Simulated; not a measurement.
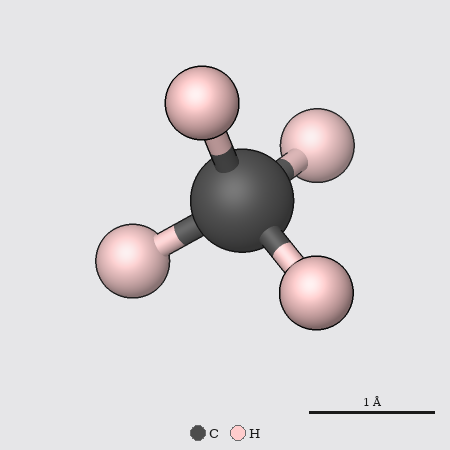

A ball-and-stick model of a molecule.

Computed geometry: PBE0-D4/def2-TZVP optimisation.

Identify the structure.

The molecule is CH4. This geometry has Td symmetry. Coordination: 1 C tetrahedral.

More results for the same structure follow; atom numbers are the same in all pictures, views and colours differ.

## Geometry

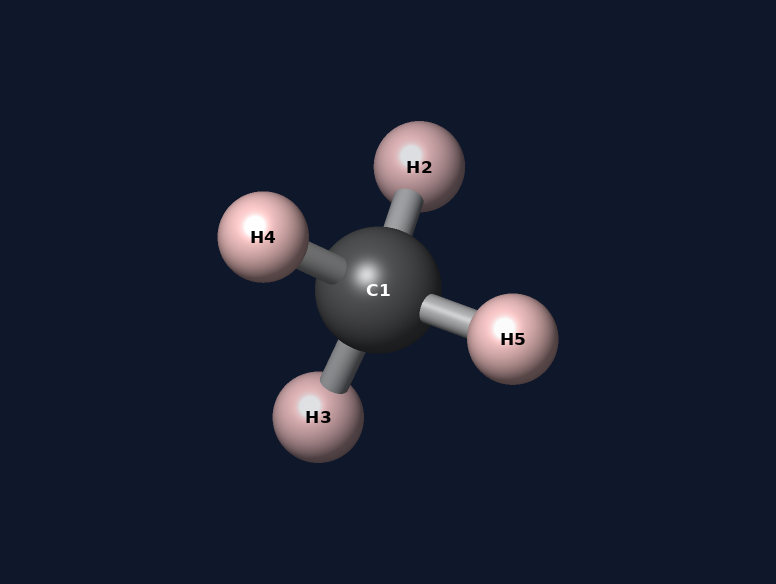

Atoms carry their numbers in the input.

Give the bond lengths.

| bond | length (Å) |
| --- | --- |
| C1–H2 | 1.090 |
| C1–H3 | 1.090 |
| C1–H4 | 1.090 |
| C1–H5 | 1.090 |

## Electronic properties

Method: RKS PBE0-D4/def2-TZVPP.

**What is the HOMO energy (Kohn–Sham orbital)?**

−10.98 eV.

**Estimate the LUMO energy (Kohn–Sham orbital).**

1.70 eV.

## Vibrations

Harmonic vibrations computed with RKS PBE0-D4/def2-TZVP at a stationary point of the same level.

**How many vibrational modes are there, and where do they lie?**

9 modes: 1326, 1326, 1326, 1551, 1551, 3047, 3168, 3168, 3168 cm⁻¹.

## Thermal motion

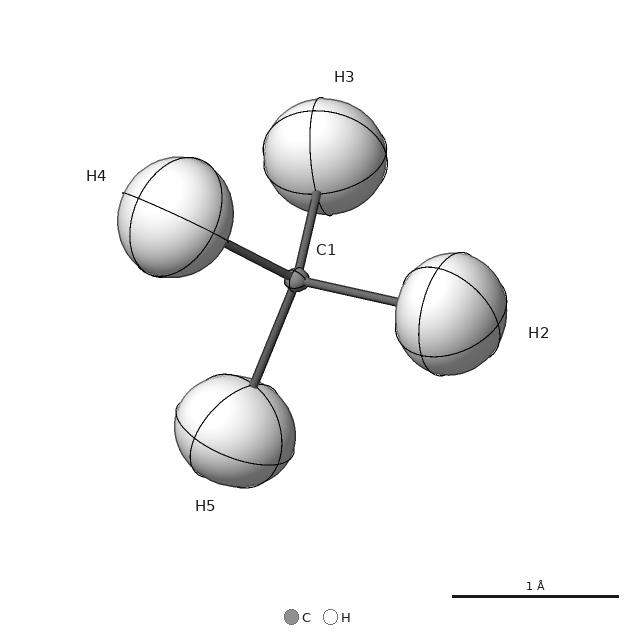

Displacement ellipsoids at the 50 % level, enlarged 3 times, from the internal vibrations of the free molecule (harmonic, no overall translation or rotation; no half-axis is drawn under 0.075 Å). Vibrations computed with RKS PBE0-D4/def2-TZVP. Temperature: 100 K.

**Which atom moves most?**

H2, H3, H4, H5, with U_eq = 0.0061 Å².

List U_eq and the three principal root-mean-square amplitudes for each kind of atom.

```csv
atom,U_eq (Å²),rms amplitudes (Å)
C1,0.00021,"0.014, 0.014, 0.014"
"H2, H3, H4, H5",0.0061,"0.071, 0.081, 0.081"
```

## Charges

The questions are on Mulliken charges. Properties computed with RKS PBE0-D4/def2-TZVP.

List the Mulliken charges.

```csv
atom,value (e)
C1,−0.53
H2,0.13
H3,0.13
H4,0.13
H5,0.13
```

Mulliken values depend strongly on the basis set and can even reverse the polarity of a bond.

Wall-clock times with 5 atoms in the input: PBE0-D4/def2-TZVPP, 0.15 s; PBE0-D4/def2-TZVP relaxation, 0.35 s; PBE0-D4/def2-TZVP vibrational analysis, 1 s. They ran on 4 threads of AMD EPYC 9R45. Launch command: `dft run in.yaml --threads 4 --pin off --events-out ev --progress --plain --max-ram 9574MiB`. Each time covers all that its run computed. The hosts were shared, and the program was a development build.
